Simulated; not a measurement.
Be₂As₂Pt

Input file:

```
crystal:
  lattice:
    - [1.9262539194, 1.1121232201, 5.7616022661]
    - [-1.9262539194, 1.1121232201, 5.7616022661]
    - [0.0, -2.2242464366, 5.7616022668]
  atoms:
    - { symbol: Be, position: [0.3825200577, 0.3825200577, 0.3825200577] }
    - { symbol: Be, position: [0.6174799423, 0.6174799423, 0.6174799423] }
    - { symbol: As, position: [0.7677007371, 0.7677007371, 0.7677007371] }
    - { symbol: As, position: [0.2322992629, 0.2322992629, 0.2322992629] }
    - { symbol: Pt, position: [0.0, 0.0, 0.0] }
kpoints:
  mp_grid: { grid: [8, 8, 8] }
hamiltonian:
  xc: r2scan
  dispersion: rvv10
scf:
  occupations: { method: fermi_dirac, width: 0.03 }
relax:
  f_tol: 0.01
  cell: {}
  max_steps: 120
output:
  write_density: true
  write_potential: true
  elf: true
  volumetric_format: npy
```

Launched as:

```sh
dft run input.yaml --threads 2 --pin off --max-ram 2211MiB --backend cpu --events-out ev --progress --plain --runs-dir out
```

Below, planes, directions and counts refer to the conventional cell (a = 3.84 Å, b = 3.84 Å, c = 18.36 Å, α = 90.00°, β = 90.00°, γ = 120.00°).

The fields are those of the run's last geometry, not of the input's.

Space group R-3m; a cell that goes back to a database of computed crystals (as listed there, or changed since), not necessarily the ambient phase; started from the Bi2Te2S-166 prototype, which need not be the ambient phase.

Computed with an electronic-structure code, DFT, r2SCAN+rVV10, plane waves, PAW.

**Predict the valence pseudo-density and electron localisation function between the atoms.**

Be–As (2.65 Å): the density is about 0.24 e/Å³ at the midpoint; the ELF is about 0.35 at the midpoint.

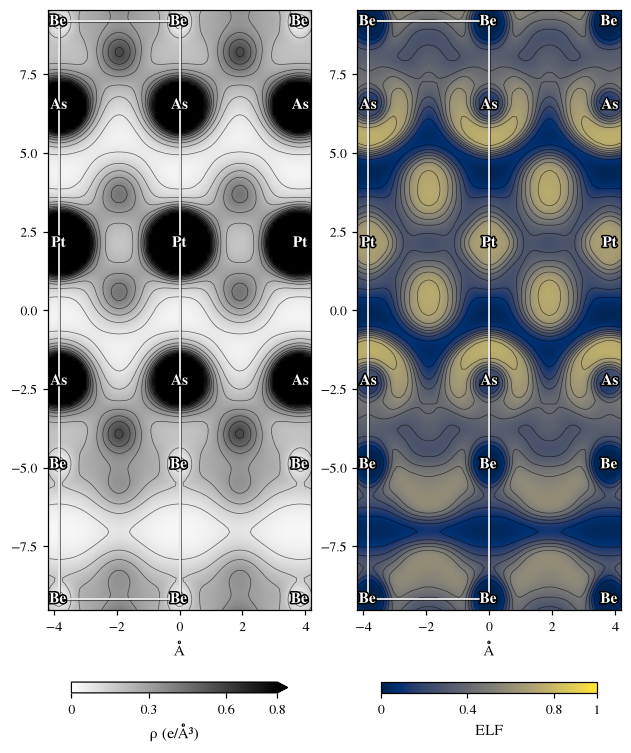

Computed valence pseudo-density and electron localisation function on the (100) plane of the conventional cell, in this order. 

In a PAW calculation such maps are meaningful between the atoms, not at the nuclei.

Time and hardware: the r2SCAN+rVV10 relaxation behind this (5 atoms in its input) took 3.7 min on 2 threads of Intel Xeon at 2.5 GHz (Skylake/Cascade Lake), with a peak memory of 0.79 GiB. The host was shared, and the program was a development build.
